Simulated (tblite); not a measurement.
Geometry relaxation of C₄H₁₀B₂O₂Si (part 1 of 2)

The run: geometry relaxation of C₄H₁₀B₂O₂Si, SMILES COB(BC#C[SiH3])OC. Method and program: GFN2-xTB geometry optimisation, gas phase (tblite 0.8.0).

It belongs to a series of runs on one base structure; here: H on B replaced by B(OMe)2.

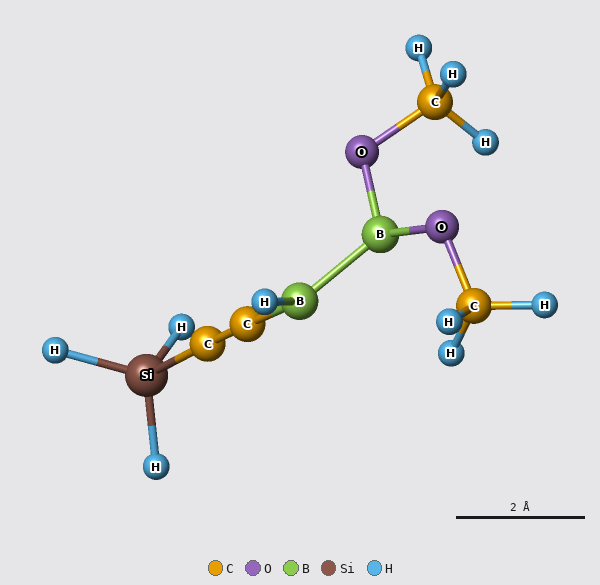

Fig. 1: The structure as given in the input (ball-and-stick view, seen at a tilt).

## Input
```
{"job": {"kind": "relax", "xc": "GFN2-xTB", "basis": "xTB"}, "charge": 0, "multiplicity": 1}
C     -2.070100    -2.123300    -0.055100
O     -0.974400    -1.499500     0.527200
B     -1.053800    -0.036500     0.395500
B      0.217600     0.823100     1.001600
C      1.641400     0.474800     0.554400
C      2.766300     0.217000     0.172300
Si     4.477700    -0.140100    -0.395400
O     -2.433500     0.476600     0.585400
C     -2.563800     1.802100     0.167500
H     -2.210500    -1.684000    -1.045300
H     -2.993700    -2.007500     0.592700
H     -1.821600    -3.216200    -0.117500
H      0.056300     1.279200     2.099600
H      5.052100     0.994600    -1.124000
H      4.384100    -1.274800    -1.303600
H      5.324600    -0.552200     0.761200
H     -2.734100     2.462000     1.057800
H     -1.626500     2.078300    -0.330300
H     -3.447900     1.935700    -0.490800
```

The first line tells a small driver script what to run in tblite; the rest is the geometry in Å.

Machine: 1 CPU thread, shared host.

Run as:
```bash
OMP_NUM_THREADS=1 python <driver script> task.json out
```

## The program's output
```
step      E/eV     max force
  0    -705.59244    3.738
  1    -706.04334    2.076
  2    -706.18428    3.905
  3    -706.31558    2.324
  4    -706.41340    1.200
  5    -706.47738    0.595
  6    -706.52107    0.706
  7    -706.56606    0.765
  8    -706.60649    0.506
  9    -706.63821    0.550
 10    -706.66217    0.498
 11    -706.67999    0.345
 12    -706.69454    0.323
 13    -706.70611    0.307
 14    -706.71403    0.264
 15    -706.71935    0.193
 16    -706.72353    0.171
 17    -706.72749    0.205
 18    -706.73172    0.203
 19    -706.73637    0.168
 20    -706.74118    0.156
 21    -706.74538    0.166
 22    -706.74829    0.142
 23    -706.75023    0.099
 24    -706.75176    0.101
 25    -706.75296    0.069
 26    -706.75376    0.069
 27    -706.75425    0.054
 28    -706.75464    0.055
 29    -706.75508    0.056
 30    -706.75556    0.061
 31    -706.75601    0.050
 32    -706.75637    0.047
 33    -706.75672    0.051
 34    -706.75711    0.057
 35    -706.75751    0.058
 36    -706.75789    0.054
 37    -706.75823    0.045
 38    -706.75852    0.040
 39    -706.75880    0.040
 40    -706.75907    0.047
 41    -706.75933    0.044
 42    -706.75958    0.041
 43    -706.75982    0.042
 44    -706.76004    0.043
 45    -706.76025    0.034
 46    -706.76043    0.030
 47    -706.76056    0.026
 48    -706.76065    0.025
 49    -706.76073    0.023
 50    -706.76083    0.030
 51    -706.76097    0.035
 52    -706.76112    0.039
 53    -706.76128    0.037
 54    -706.76144    0.030
 55    -706.76160    0.033
 56    -706.76173    0.028
 57    -706.76182    0.021
 58    -706.76191    0.021
 59    -706.76207    0.039
 60    -706.76233    0.056
 61    -706.76267    0.054
 62    -706.76300    0.039
 63    -706.76330    0.041
 64    -706.76363    0.047
 65    -706.76411    0.066
 66    -706.76468    0.071
 67    -706.76519    0.060
 68    -706.76566    0.054
 69    -706.76626    0.058
 70    -706.76703    0.076
 71    -706.76797    0.086
 72    -706.76884    0.067
 73    -706.76954    0.056
 74    -706.77011    0.062
 75    -706.77078    0.079
 76    -706.77162    0.078
 77    -706.77289    0.083
 78    -706.77414    0.093
 79    -706.77585    0.138
 80    -706.77781    0.145
 81    -706.78035    0.156
 82    -706.78172    0.215
 83    -706.78441    0.102
 84    -706.78592    0.091
 85    -706.78721    0.096
 86    -706.78786    0.075
 87    -706.78864    0.060
 88    -706.79016    0.074
 89    -706.79087    0.087
 90    -706.79130    0.090
 91    -706.79159    0.070
 92    -706.79184    0.045
 93    -706.79211    0.076
 94    -706.79226    0.045
 95    -706.79240    0.024
 96    -706.79256    0.025
 97    -706.79268    0.032
 98    -706.79285    0.033
 99    -706.79298    0.034
100    -706.79311    0.027
101    -706.79327    0.033
102    -706.79346    0.037
103    -706.79368    0.043
104    -706.79392    0.034
105    -706.79419    0.037
106    -706.79449    0.036
107    -706.79479    0.039
108    -706.79503    0.041
109    -706.79524    0.037
110    -706.79540    0.053
111    -706.79552    0.030
112    -706.79564    0.026
113    -706.79576    0.038
114    -706.79586    0.042
115    -706.79597    0.034
116    -706.79607    0.025
117    -706.79617    0.023
118    -706.79626    0.023
119    -706.79633    0.027
120    -706.79641    0.023
121    -706.79650    0.027
122    -706.79665    0.030
123    -706.79685    0.032
124    -706.79708    0.037
125    -706.79734    0.041
126    -706.79762    0.040
127    -706.79791    0.044
128    -706.79815    0.033
129    -706.79832    0.024
130    -706.79843    0.026
131    -706.79853    0.024
132    -706.79864    0.023
133    -706.79877    0.026
134    -706.79891    0.031
135    -706.79913    0.036
136    -706.79942    0.049
137    -706.79975    0.046
138    -706.80001    0.041
139    -706.80019    0.038
140    -706.80034    0.045
141    -706.80052    0.049
142    -706.80081    0.048
143    -706.80104    0.040
144    -706.80124    0.040
145    -706.80144    0.031
146    -706.80158    0.030
147    -706.80165    0.023
148    -706.80169    0.016
149    -706.80174    0.019
150    -706.80178    0.018
151    -706.80184    0.016
152    -706.80187    0.016
153    -706.80191    0.012
154    -706.80195    0.013
155    -706.80201    0.027
156    -706.80207    0.027
157    -706.80214    0.032
158    -706.80221    0.022
159    -706.80230    0.034
160    -706.80242    0.037
161    -706.80256    0.030
162    -706.80270    0.021
163    -706.80282    0.026
164    -706.80294    0.033
165    -706.80307    0.033
166    -706.80322    0.031
167    -706.80333    0.021
168    -706.80340    0.015
169    -706.80344    0.016
170    -706.80347    0.010
```

## Trajectory as extended XYZ (Å, eV, eV/Å), 12 of the 171 frames kept, from step=0 to step=170
```
19
Properties=species:S:1:pos:R:3:forces:R:3 step=0 energy=-705.59244
C    -2.0701   -2.1233   -0.0551   -0.8330  -1.2060   0.5960
O    -0.9744   -1.4995    0.5272    0.3540   3.1810  -0.5750
B    -1.0538   -0.0365    0.3955   -2.3580  -1.8300   2.2500
B     0.2176    0.8231    1.0016    1.3740  -0.8120   0.1830
C     1.6414    0.4748    0.5544   -0.9470   0.6470   0.3620
C     2.7663    0.2170    0.1723   -0.0510   0.1930   0.0500
Si    4.4777   -0.1401   -0.3954    0.4480  -0.3660   0.2510
O    -2.4335    0.4766    0.5854    2.1790  -1.0020  -1.3680
C    -2.5638    1.8021    0.1675   -0.3620   0.7460   0.5790
H    -2.2105   -1.6840   -1.0453   -0.4650  -0.4190   0.0100
H    -2.9937   -2.0075    0.5927    0.7880  -0.0640  -0.7870
H    -1.8216   -3.2162   -0.1175   -0.2630   0.8070  -0.0960
H     0.0563    1.2792    2.0996    0.1800   0.0510  -0.6580
H     5.0521    0.9946   -1.1240   -0.0700   0.0780   0.1150
H     4.3841   -1.2748   -1.3036    0.0030  -0.1700  -0.1710
H     5.3246   -0.5522    0.7612   -0.2520   0.2430  -0.2860
H    -2.7341    2.4620    1.0578    0.1840  -0.3720  -0.5100
H    -1.6265    2.0783   -0.3303   -0.4470   0.5570  -0.0980
H    -3.4479    1.9357   -0.4908    0.5380  -0.2590   0.1530
19
Properties=species:S:1:pos:R:3:forces:R:3 step=15 energy=-706.71935
C    -2.1209   -2.1843   -0.0617    0.0170   0.0000   0.0140
O    -1.0296   -1.4438    0.4469    0.0350  -0.1120   0.1020
B    -1.0741   -0.0939    0.6124   -0.1330  -0.0780  -0.1160
B     0.2912    0.7237    1.2007    0.0000  -0.0350  -0.0280
C     1.6345    0.5142    0.5844   -0.0600   0.0050   0.0650
C     2.7544    0.2841    0.1660    0.1160  -0.0960  -0.0330
Si    4.4489   -0.1678   -0.4102    0.0670   0.0070  -0.0010
O    -2.2743    0.4632    0.2503   -0.0540   0.0510  -0.0850
C    -2.5337    1.8321    0.1338    0.0160   0.0770  -0.0340
H    -2.3820   -1.8521   -1.0701    0.0440   0.0490   0.0150
H    -3.0070   -2.0686    0.5692    0.0760  -0.0040   0.0200
H    -1.8227   -3.2353   -0.0964    0.0070   0.0810   0.0590
H     0.2659    1.4601    2.1179   -0.0880  -0.0190   0.0010
H     5.0177    1.0053   -1.0799   -0.0100   0.0180  -0.0380
H     4.3885   -1.3101   -1.3295   -0.0280   0.0370   0.0130
H     5.2776   -0.5104    0.7534   -0.0680   0.0040  -0.0090
H    -2.7093    2.3050    1.1056    0.0560  -0.0960   0.0340
H    -1.7040    2.3401   -0.3623    0.0450   0.1180   0.0190
H    -3.4309    1.9478   -0.4773   -0.0390  -0.0080   0.0030
19
Properties=species:S:1:pos:R:3:forces:R:3 step=31 energy=-706.75601
C    -2.1146   -2.1942   -0.0312   -0.0030  -0.0120   0.0060
O    -1.0395   -1.4478    0.4930    0.0430  -0.0200  -0.0150
B    -1.0733   -0.0914    0.5505   -0.0430  -0.0090   0.0050
B     0.2709    0.7080    1.1938    0.0070   0.0040   0.0130
C     1.6313    0.4786    0.6236   -0.0110   0.0330   0.0060
C     2.7440    0.2512    0.1824    0.0210  -0.0260   0.0010
Si    4.4401   -0.1605   -0.4173    0.0140   0.0050   0.0000
O    -2.2320    0.4790    0.0847    0.0120   0.0270  -0.0030
C    -2.5061    1.8523    0.1093   -0.0120   0.0110   0.0030
H    -2.3627   -1.8498   -1.0373   -0.0110  -0.0270  -0.0140
H    -3.0020   -2.0873    0.5966   -0.0120   0.0010   0.0190
H    -1.8061   -3.2396   -0.0578    0.0000  -0.0080  -0.0060
H     0.1963    1.4380    2.1126   -0.0060  -0.0010   0.0080
H     4.9924    1.0167   -1.0949   -0.0200   0.0170  -0.0020
H     4.3809   -1.2919   -1.3485   -0.0100   0.0050   0.0140
H     5.2557   -0.4972    0.7545   -0.0010  -0.0100  -0.0150
H    -2.6599    2.1985    1.1366    0.0360   0.0030  -0.0160
H    -1.6978    2.4370   -0.3422   -0.0190  -0.0250   0.0190
H    -3.4272    2.0095   -0.4553    0.0140   0.0310  -0.0230
19
Properties=species:S:1:pos:R:3:forces:R:3 step=46 energy=-706.76043
C    -2.1145   -2.2152   -0.0271   -0.0050  -0.0010   0.0050
O    -1.0352   -1.4503    0.4597    0.0140   0.0130   0.0220
B    -1.0783   -0.0950    0.5266   -0.0030   0.0130  -0.0060
B     0.2545    0.7038    1.1964    0.0230  -0.0030   0.0150
C     1.6228    0.4877    0.6407   -0.0180  -0.0040   0.0110
C     2.7362    0.2463    0.2090    0.0120  -0.0050   0.0030
Si    4.4267   -0.1518   -0.4141   -0.0080   0.0020   0.0010
O    -2.2295    0.4903    0.0589   -0.0170  -0.0250   0.0040
C    -2.4773    1.8689    0.1022    0.0020  -0.0070  -0.0040
H    -2.3862   -1.9010   -1.0366   -0.0050  -0.0030  -0.0200
H    -2.9883   -2.0976    0.6177   -0.0230  -0.0050   0.0040
H    -1.7994   -3.2590   -0.0332   -0.0010  -0.0100  -0.0070
H     0.1610    1.4166    2.1275   -0.0030  -0.0060  -0.0020
H     4.9340    1.0464   -1.0904    0.0150  -0.0020  -0.0030
H     4.3592   -1.2798   -1.3479   -0.0070   0.0070  -0.0110
H     5.2728   -0.5024    0.7313   -0.0030   0.0170  -0.0030
H    -2.6193    2.2040    1.1341    0.0130   0.0110   0.0020
H    -1.6560    2.4395   -0.3411    0.0090   0.0060   0.0010
H    -3.3931    2.0581   -0.4607    0.0040   0.0020  -0.0130
19
Properties=species:S:1:pos:R:3:forces:R:3 step=62 energy=-706.76300
C    -2.1329   -2.2345   -0.0215    0.0000   0.0050   0.0100
O    -1.0626   -1.4660    0.4823   -0.0260   0.0040   0.0030
B    -1.0929   -0.1106    0.5414    0.0050   0.0000   0.0110
B     0.2427    0.6720    1.2310   -0.0220   0.0180  -0.0230
C     1.6125    0.4683    0.6740    0.0190   0.0020   0.0000
C     2.7275    0.2544    0.2309   -0.0110   0.0140   0.0100
Si    4.4122   -0.1197   -0.4224    0.0070  -0.0050  -0.0200
O    -2.2284    0.4932    0.0560    0.0110   0.0040   0.0090
C    -2.4352    1.8800    0.0810    0.0090   0.0000   0.0030
H    -2.3903   -1.9242   -1.0374    0.0110  -0.0090   0.0280
H    -3.0180   -2.1229    0.6101    0.0000   0.0140  -0.0110
H    -1.8118   -3.2772   -0.0182   -0.0120   0.0040  -0.0240
H     0.1395    1.3831    2.1621    0.0130  -0.0170   0.0120
H     4.9243    1.0703   -1.1087   -0.0220   0.0290   0.0100
H     4.3253   -1.2367   -1.3661   -0.0020  -0.0270  -0.0130
H     5.2842   -0.4705    0.7020   -0.0060   0.0010   0.0170
H    -2.5747    2.2363    1.1058    0.0090  -0.0180   0.0280
H    -1.5912    2.4192   -0.3586    0.0030   0.0030  -0.0220
H    -3.3401    2.0947   -0.4905    0.0140  -0.0240  -0.0270
```

The GFN2-xTB geometry optimisation behind this (19 atoms in its input) took 1.1 s (wall time) on one thread of Arm Neoverse V2, with a peak memory of 0.18 GiB. The machine was shared with other jobs, which can slow a run.
